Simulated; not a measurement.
# Molecular dynamics of CH₄BFZn

CH₄BFZn, SMILES [CH3][Zn][BH]F, set up with RKS PBE, rpa/6-31G*.

The geometry comes from this level: PBE0-D4/def2-TZVP.

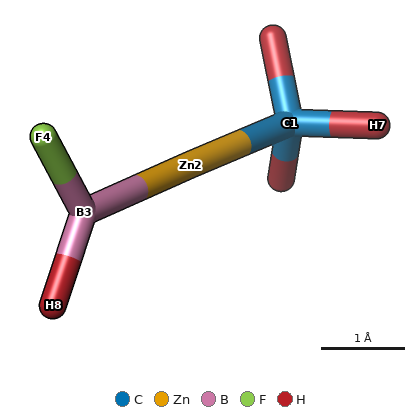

Figure 1. The structure as given in the input (stick view, seen at a tilt; atoms are numbered from 1 in the order of the input). Sticks mark near contacts.

## Input file
```yaml
crystal:
  periodic: [false, false, false]
  atoms:
    - {symbol: C, position_ang: [-0.890990, 1.305635, -0.819432]}
    - {symbol: Zn, position_ang: [0.089294, -0.131916, 0.062510]}
    - {symbol: B, position_ang: [1.130870, -1.702053, 0.994994]}
    - {symbol: F, position_ang: [2.022068, -1.439150, 1.945718]}
    - {symbol: H, position_ang: [-1.881081, 0.970911, -1.141872]}
    - {symbol: H, position_ang: [-1.030161, 2.158894, -0.149590]}
    - {symbol: H, position_ang: [-0.357053, 1.662729, -1.704785]}
    - {symbol: H, position_ang: [1.009252, -2.882150, 0.756656]}
basis:
  gaussian: {orbitals: "6-31G*"}
hamiltonian: {xc: {name: PBE}}
correlation: {method: rpa}
md: {timestep: 0.5 fs, n_steps: 20, ensemble: nvt_langevin, temperature: 700, initial_velocities: maxwell_boltzmann, friction: 0.01, seed: 784}
```

Hardware: 4 threads of Intel Xeon, 15 GiB of memory available, shared host.

Launched with:
```bash
dft run in.yaml --threads 4 --pin off --events-out ev --progress --plain --max-ram 10444MiB
```

## What the program printed
```
Error: forces are implemented only for Hartree–Fock and Kohn–Sham states of molecules, for MP2, coupled cluster and FCI on these and for active spaces without a correction or with SC-NEVPT2: ask for no forces
```

## Outcome

| quantity | value |
| --- | --- |
| outcome | refused by the program |

The program refused the input: “forces are implemented only for Hartree–Fock and Kohn–Sham states of molecules, for MP2, coupled cluster and FCI on these and for active spaces without a correction or with SC-NEVPT2: ask for no forces”

Cost: the run behind this (8 atoms in its input) lasted 0.05 s of wall time on 4 threads of Intel Xeon Platinum 8488C. The machine was shared, and the program was a development build.
